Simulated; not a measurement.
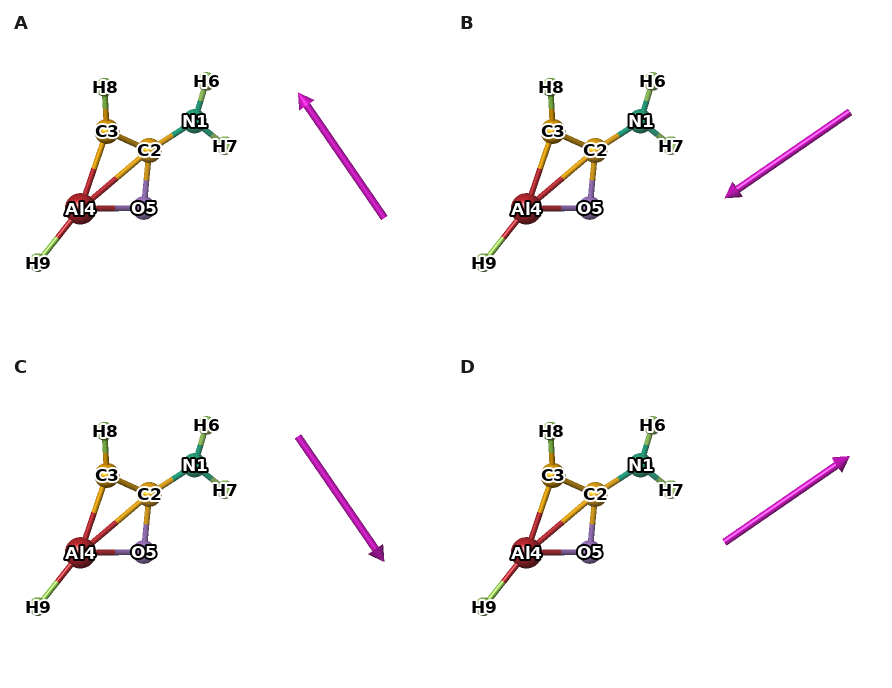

The same molecule four times, each with an arrow. The geometry was computed by an optimisation with PBE0-D4/def2-TZVP. Method: RKS ωB97M-V/def2-TZVPP.

Which arrow points along the dipole moment, from the negative to the positive end?

Answer. D. The dipole moment is 1.31 D; it points from the side of H9 to the side of H6 (the outermost atoms at the two ends).

Timing: the wB97M-V/def2-TZVPP single point behind this (9 atoms in its input) took 16 s (wall time) on 2 threads of Arm Neoverse V1. The host was shared, so the time is rough. The program was a development build.
